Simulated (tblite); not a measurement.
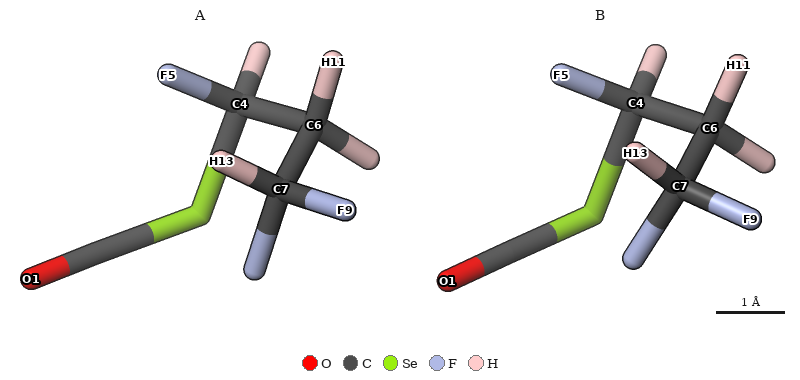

Two geometries of C4H4F3OSe (charge +1), drawn at one scale. One is the start of a relaxation, the other its converged end. The picture is a stick view, seen from a free direction.

All numbers below come from GFN2-xTB geometry optimisation, gas phase (tblite 0.8.0). 

Q: Which one is relaxed?

A: Structure B is the relaxed one. The energy falls by 18.0 kcal/mol in 75 geometry steps. The largest moves after the best rigid fit, 0.41 Å, are those of F and H atoms. Largest moves by element: F 0.41 Å, H 0.41 Å, O 0.26 Å, Se 0.25 Å, C 0.21 Å. Near-neighbour distances that change, for instance: F–Se 2.631 → 2.942 Å, C–Se 1.968 → 2.140 Å, C–Se 1.895 → 1.728 Å, C–F 1.388 → 1.332 Å. Among the angles between lasting bonds that change: Se–C–H 111.6° → 101.1°, F–C–C 104.3° → 113.8°, H–C–H 115.4° → 107.7°. The run took 1.2 s on 1 thread of Intel(R) Xeon(R) Processor @ 2.70GHz, on a shared host.
